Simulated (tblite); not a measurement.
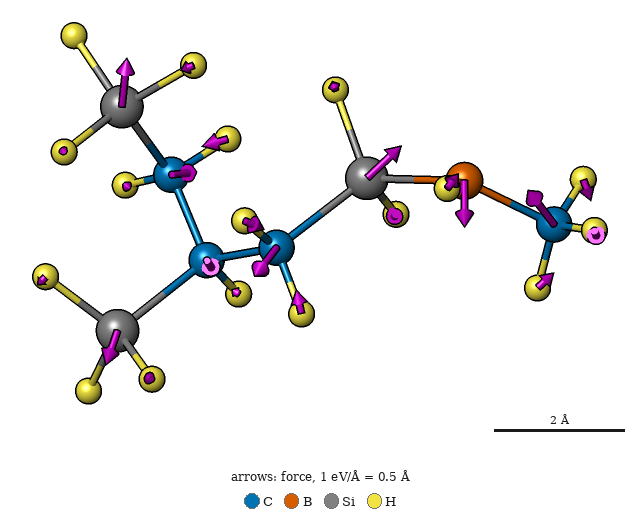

Starting geometry of C4H17BSi3 with the computed forces as purple arrows. A ball-and-stick model, seen face on.

The calculation used GFN2-xTB geometry optimisation, gas phase (tblite 0.8.0). 

**Is this structure relaxed? If not, where do the atoms go?**

It isn't relaxed: the largest force vector, on a C atom, is 1.95 eV/Å. The final displacements have little in common with the starting forces (cosine between the two patterns 0.15). An H atom moves most after the best rigid fit: 1.29 Å. By element the largest moves are H 1.29 Å, C 0.26 Å, Si 0.19 Å, B 0.07 Å. Some distances before and after: C–Si 1.853 → 1.920 Å, C–Si 1.850 → 1.899 Å, C–Si 1.865 → 1.910 Å, B–C 1.611 → 1.570 Å. Among the angles between lasting bonds that change: B–C–H 105.3° → 114.5°, B–Si–H 107.2° → 116.0°, B–C–H 106.8° → 114.9°. Among other motions, groups turn about C–Si by about 50°. Over 180 geometry steps the energy falls by 0.810 eV.

Time and hardware: the GFN2-xTB geometry optimisation behind this (25 atoms in its input) took 3.2 s of wall time on one thread of Arm Neoverse N1, with a peak memory of 0.18 GiB. The host was shared with other jobs.
